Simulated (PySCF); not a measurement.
# Excited-state calculation of BSi3PNH11

The run: excited-state calculation of BSi3PNH11, SMILES [SiH3]PBN([SiH3])[SiH3]. Method and program: TDDFT PBE0/def2-SVPD, vertical, gas phase, core orbitals frozen in the response (PySCF 2.14.0).

The geometry comes from this level: GFN2-xTB.

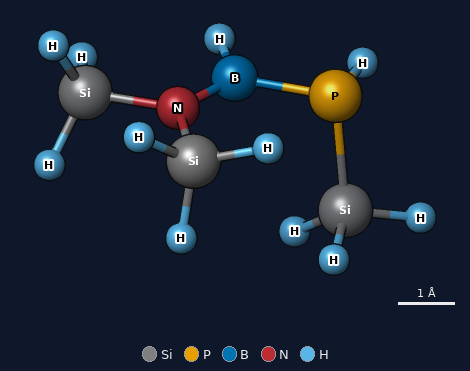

Fig. 1: The structure as given in the input (ball-and-stick view, seen at a tilt).

Input file:
```
{"job": {"kind": "uv", "xc": "PBE0", "basis": "def2-SVPD", "nstates": 6, "ntriplets": 2}, "charge": 0, "multiplicity": 1}
Si     2.495925     1.039426     0.530439
P      1.171321     1.423563    -1.207557
B      0.133243    -0.151782    -1.202638
N     -0.892624    -0.396958    -0.275270
Si    -1.405083     0.766802     0.938899
Si    -1.762410    -1.925648    -0.280679
H      2.791202    -0.371383     0.819559
H      3.763231     1.710926     0.236876
H      1.859530     1.634937     1.707182
H      2.087881     1.032289    -2.166616
H      0.347857    -0.945820    -2.042028
H     -2.866814     0.691869     0.984429
H     -0.823593     0.340944     2.216748
H     -0.958250     2.099124     0.547771
H     -1.718708    -2.442853     1.088994
H     -3.136774    -1.654021    -0.706579
H     -1.092932    -2.839386    -1.199439
```

The first line tells a small driver script what to run in PySCF; the rest is the geometry in Å.

Run as:
```bash
OMP_NUM_THREADS=1 python <driver script> task.json out
```

Output:
```
coarse grid: 15464 points
cycle   1  E = -1294.8797111981  dE =  1.935e-01  |g| = 3.923e-01  |ddm| = 5.308e+00
cycle   2  E = -1294.8357205247  dE =  4.399e-02  |g| = 5.797e-01  |ddm| = 1.505e+00
cycle   3  E = -1294.9160021974  dE = -8.028e-02  |g| = 7.230e-02  |ddm| = 8.040e-01
cycle   4  E = -1294.9172326046  dE = -1.230e-03  |g| = 2.570e-02  |ddm| = 1.950e-01
cycle   5  E = -1294.9174458321  dE = -2.132e-04  |g| = 5.288e-03  |ddm| = 6.635e-02
cycle   6  E = -1294.9174554745  dE = -9.642e-06  |g| = 1.377e-03  |ddm| = 1.251e-02
final grid: 129000 points
cycle   7  E = -1295.0684055766  dE = -1.853e-05  |g| = 5.879e-03  |ddm| = 1.153e-01
cycle   8  E = -1295.0683919829  dE =  1.359e-05  |g| = 9.295e-03  |ddm| = 2.275e-02
cycle   9  E = -1295.0684154654  dE = -2.348e-05  |g| = 9.027e-04  |ddm| = 1.297e-02
cycle  10  E = -1295.0684156617  dE = -1.963e-07  |g| = 1.820e-04  |ddm| = 1.583e-03
cycle  11  E = -1295.0684156718  dE = -1.015e-08  |g| = 4.387e-05  |ddm| = 4.128e-04
cycle  12  E = -1295.0684156725  dE = -6.671e-10  |g| = 1.286e-05  |ddm| = 1.205e-04
```

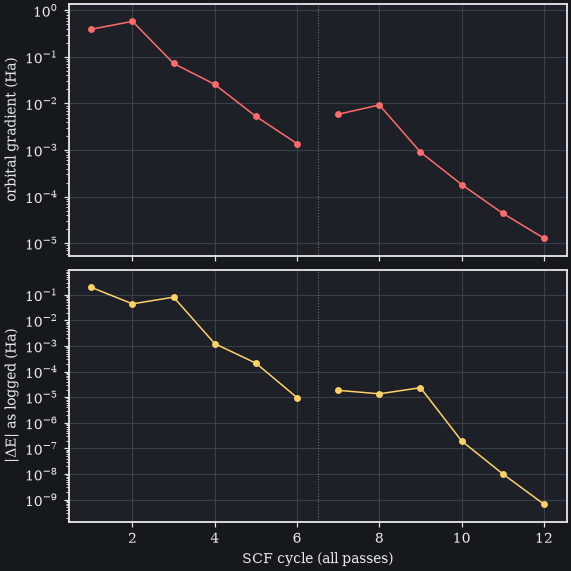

Fig. 2: Convergence of the self-consistent field: orbital gradient and size of the energy change against the SCF cycle. The dotted line marks the change from a coarse to the final integration grid. The first 6 cycles use a coarse grid, the final grid takes over at cycle 7, and the field converges after 12 cycles in all.

```
converged SCF energy = -1295.0684156725

Static polarisability (au): isotropic 128.788, principal 112.599 121.239 152.527

Singlet excitations
state   eV       nm        f      main configurations
  1   4.9381    251.1   0.03394   H->L 0.95
  2   5.5615    222.9   0.02510   H->L+1 0.92
  3   6.2443    198.6   0.10968   H->L+2 0.45, H-1->L 0.37
  4   6.2780    197.5   0.08843   H-1->L 0.45, H->L+2 0.29
  5   6.3474    195.3   0.01751   H->L+3 0.60, H->L+2 0.16, H->L+4 0.12
  6   6.4173    193.2   0.01138   H->L+4 0.71, H->L+3 0.15, H->L+6 0.09

Triplet excitations (Tamm-Dancoff, eV): 4.3497 5.1938
```

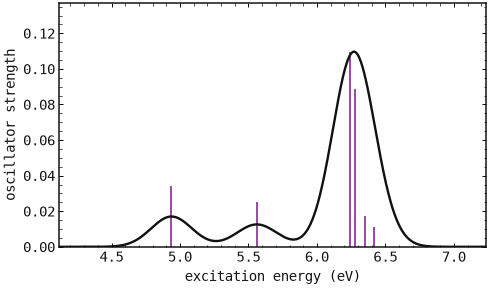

Fig. 3: Computed excitations as sticks (degenerate states added up, dark ones marked on the axis), with a Gaussian envelope of 0.35 eV full width at half maximum, scaled to the tallest. Of the 6 states the lowest lies at 4.94 eV (f = 0.034); the strongest line is at 6.24 eV, or 199 nm (f = 0.110).

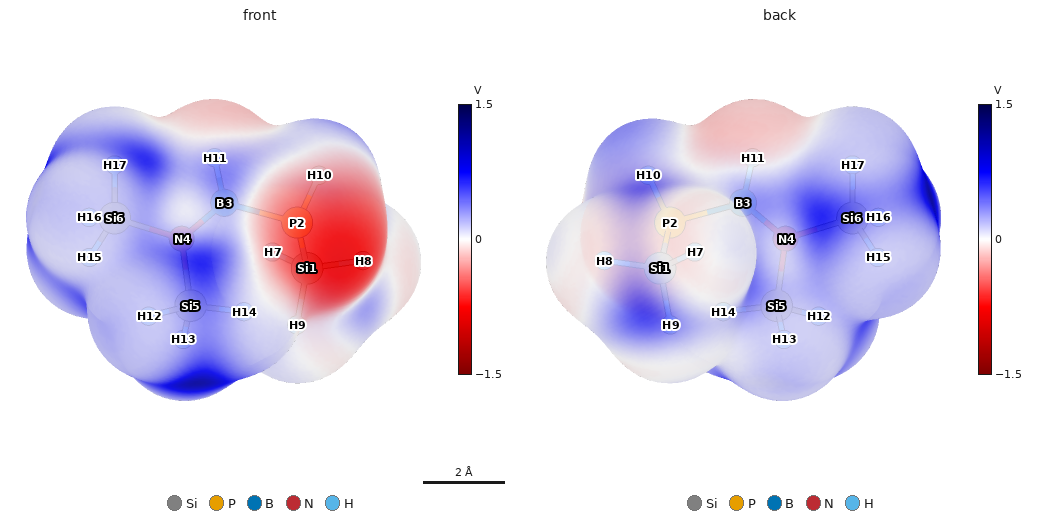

Fig. 4: The molecular electrostatic potential painted on the density surface at 0.001 e/bohr³, seen at a tilt and from behind; the colour scale runs from red (negative) to blue (positive). A positive charge is drawn to the negative regions and a negative charge to the positive ones.

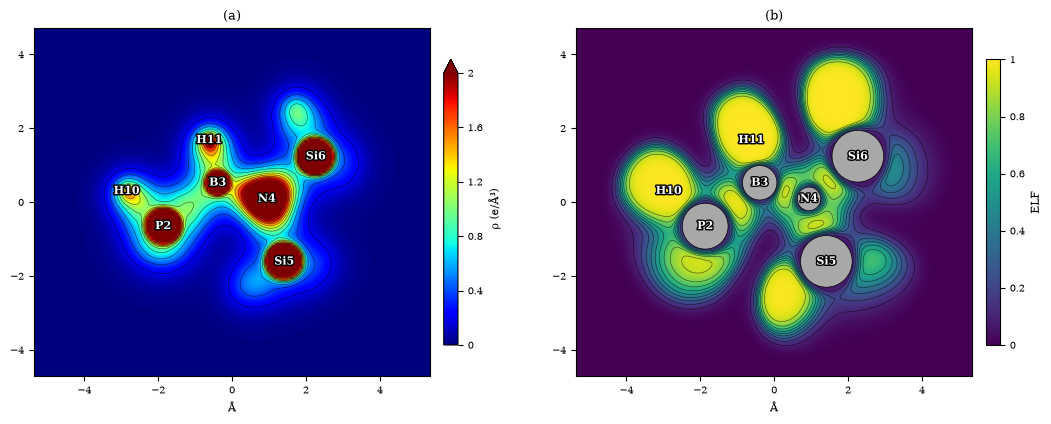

Fig. 5: (a) electron density; (b) ELF on the plane of atoms P2, B3 and N4. Grey discs, where drawn, cover atomic cores. The section cuts through P, B, N, Si and H sites. B–P (1.89 Å): ρ is about 1 e/Å³ halfway; the ELF peaks at about 0.95 between the atoms (a covalent bond). P–H (1.38 Å): ρ at the midpoint is about 1.1 e/Å³; the ELF climbs to about 1 towards the hydrogen.

Summary:

| quantity | value |
| --- | --- |
| outcome | converged |
| total energy | −1295.068416 hartree |
| HOMO | −6.94 eV |
| LUMO | −0.75 eV |
| dipole moment | 1.24 D |
| mean polarisability | 128.79 a.u. |
| lowest singlet excitation | 4.94 eV |
| hardware | 1 CPU thread, shared host |
| wall time | 42 s |
| peak memory | 0.88 GiB |

Hardware used: one thread of Arm Neoverse V1. The machine was shared with other jobs.
